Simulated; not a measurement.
**C₁₈H₁₂ (tet) (charge +2, triplet): density, localisation and related maps**

Input

```
crystal:
  periodic: [false, false, false]
  atoms:
    - { symbol: C, position_ang: [-4.82519372, 0.9281251, -0.29703503] }
    - { symbol: C, position_ang: [-4.93123493, -0.46357388, -0.18315759] }
    - { symbol: C, position_ang: [-3.74085741, -1.21769001, -0.08188818] }
    - { symbol: C, position_ang: [-2.48707218, -0.59906865, -0.09166378] }
    - { symbol: C, position_ang: [-1.28425682, -1.31006427, -0.00218966] }
    - { symbol: C, position_ang: [-0.03924677, -0.7064536, -0.03727477] }
    - { symbol: C, position_ang: [1.16379367, -1.45430068, 0.06424953] }
    - { symbol: C, position_ang: [2.4097535, -0.80331852, 0.05944716] }
    - { symbol: C, position_ang: [3.59065215, -1.56691993, 0.16117245] }
    - { symbol: C, position_ang: [4.84147487, -0.93144836, 0.13220969] }
    - { symbol: C, position_ang: [4.92005056, 0.48056111, 0.00367877] }
    - { symbol: C, position_ang: [3.73376583, 1.20338234, -0.10623083] }
    - { symbol: C, position_ang: [2.47306208, 0.57569124, -0.05174022] }
    - { symbol: C, position_ang: [1.29175086, 1.31092715, -0.15433325] }
    - { symbol: C, position_ang: [0.03163729, 0.68356859, -0.1476565] }
    - { symbol: C, position_ang: [-1.15985594, 1.43455118, -0.23929286] }
    - { symbol: C, position_ang: [-2.43429258, 0.81550238, -0.21043817] }
    - { symbol: C, position_ang: [-3.59236202, 1.57087187, -0.30721609] }
    - { symbol: H, position_ang: [-5.73994457, 1.49912699, -0.36612167] }
    - { symbol: H, position_ang: [-5.8973789, -0.96425885, -0.18263472] }
    - { symbol: H, position_ang: [-3.80445852, -2.27931262, 0.00845585] }
    - { symbol: H, position_ang: [-1.33011355, -2.41703728, 0.09141617] }
    - { symbol: H, position_ang: [1.10152946, -2.53710195, 0.17309947] }
    - { symbol: H, position_ang: [3.58650978, -2.65320931, 0.25710338] }
    - { symbol: H, position_ang: [5.75327493, -1.49261373, 0.21592788] }
    - { symbol: H, position_ang: [5.88553216, 0.96466163, 0.00249087] }
    - { symbol: H, position_ang: [3.80097236, 2.30656663, -0.18762669] }
    - { symbol: H, position_ang: [1.35024563, 2.41643077, -0.26178912] }
    - { symbol: H, position_ang: [-1.09854937, 2.53813882, -0.33246104] }
    - { symbol: H, position_ang: [-3.57601657, 2.61380262, -0.42132841] }
magnetization:
  spin_polarized: true
  initial_magnetization: 2
total_charge: 2
basis:
  gaussian: { orbitals: def2-SVP }
hamiltonian:
  xc: { name: B3LYP }
relax:
  f_tol: 0.015
  max_steps: 80
output:
  orbitals: {}
```

Run with:

```sh
dft run input.yaml --threads 4 --pin off --max-ram 10240MiB --backend cpu --events-out ev --progress --plain --runs-dir out
```

The fields are those of the relaxed geometry.

These are results of DFT custom functional, Gaussian basis def2-SVP, not measurements.

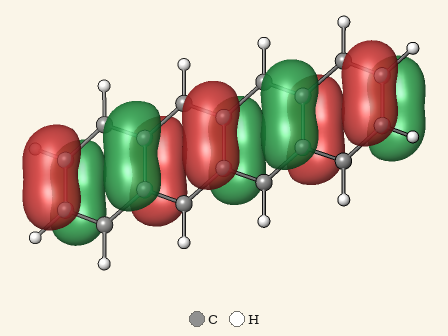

Figure 1. The HOMO−1 (α) at ±0.08 Å⁻³ᐟ² (green and red are the two phases), seen at a tilt.

**What is the character of this orbital?**

Its weight (Hirshfeld) is mainly on C6 (about 10 %), C15 (about 10 %), C8 (about 10 %), C4 (about 10 %), C13 (about 10 %) and C17 (about 10 %); it changes sign across the molecular plane (π type); it is ungerade (odd under inversion); π-bonding across C1–C2, C4–C17, C6–C15 and C8–C13. Its energy is −14.62 eV.

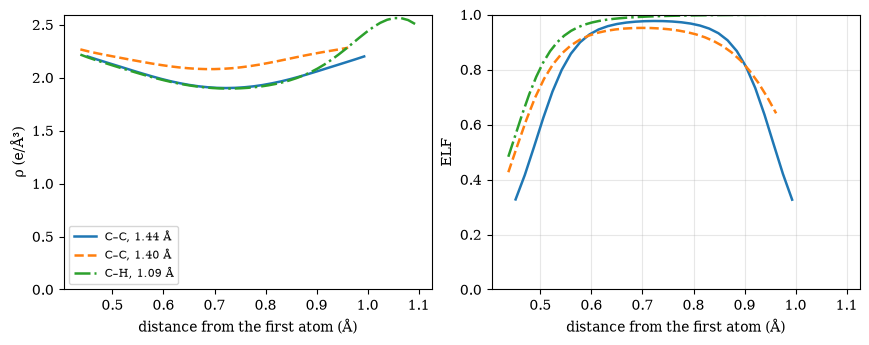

Figure 2. Total electron density and ELF along straight lines between neighbouring atoms. The curves leave out the atomic cores.

**Compare the contacts.**

C–C (1.44 Å): ρ is about 1.9 e/Å³ halfway; the ELF peaks at about 1 between the atoms; a covalent bond.
C–C (1.40 Å): ρ at the midpoint is about 2.1 e/Å³; the ELF peaks at about 0.95 between the atoms, as expected for localised, covalent bonding.
C–H (1.09 Å): the density is about 2 e/Å³ at the midpoint; the ELF climbs to about 1 towards the hydrogen, as it does in any bond to H; an ordinary covalent bond to hydrogen.

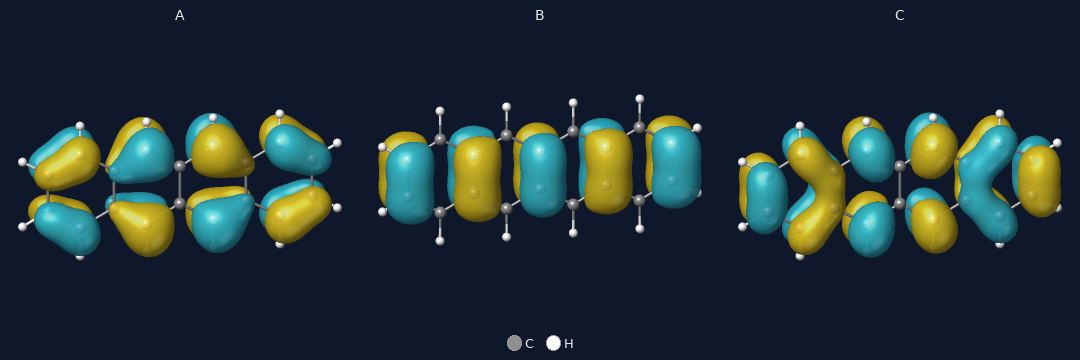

Figure 3. Three frontier orbitals at ±0.06 Å⁻³ᐟ² (yellow and cyan are the two phases), in no order.

**Order the three orbitals by energy and name them. All are α orbitals.**

B is the HOMO−1 (α) (−14.62 eV). Its weight (Hirshfeld) is mainly on C6 (about 10 %), C15 (about 10 %), C8 (about 10 %), C4 (about 10 %), C13 (about 10 %) and C17 (about 10 %); it changes sign across the molecular plane (π type); it is ungerade (odd under inversion); π-bonding across C1–C2, C4–C17, C6–C15 and C8–C13. A is the HOMO (α) (−13.31 eV). No atom holds more than about 15 % of it (Hirshfeld); by element the shares are C 95 % and H 5 %; it changes sign across the molecular plane (π type); it is ungerade (odd under inversion). C is the LUMO (α) (−10.68 eV). No atom holds more than about 10 % of it (Hirshfeld); by element the shares are C 95 % and H 5 %; it changes sign across the molecular plane (π type); it is gerade (even under inversion).

**What is the gap between the highest occupied and lowest empty α orbitals?**

2.63 eV between the orbital energies.

The run behind this (30 atoms in its input) took 4.1 min (wall time) on 4 threads of Intel Xeon Platinum 8488C (Sapphire Rapids), with a peak memory of 2.7 GiB. The host was shared, and the program was a development build.
